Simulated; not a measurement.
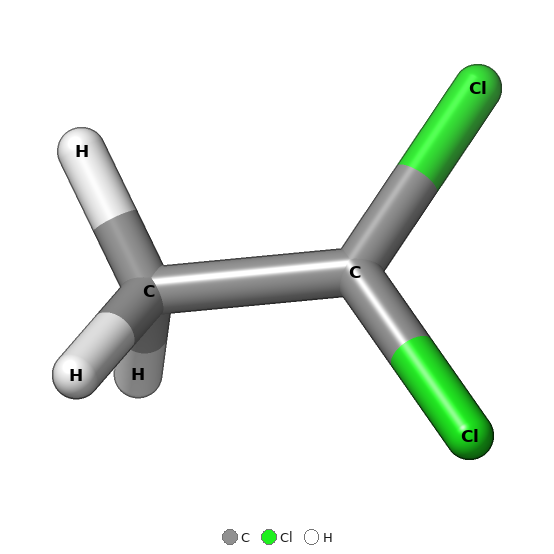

The species has charge +1 and is a spin singlet. The geometry was computed by an optimisation with PBE0-D4/def2-TZVP. No frequency run is at hand to confirm it as a minimum. Level of theory: RKS PBE0-D4/def2-TZVPP.

Give the HOMO energy (Kohn–Sham orbital) at this level.

−15.44 eV.

What is the LUMO energy (Kohn–Sham orbital)?

−9.54 eV.

Give the dispersion correction at this level.

−11.2 kJ/mol.

Timing: the PBE0-D4/def2-TZVPP run behind this (7 atoms in its input) took 3 s (wall time) on 2 threads of Arm Neoverse V2. The host was shared, so the time is rough. The program was a development build.
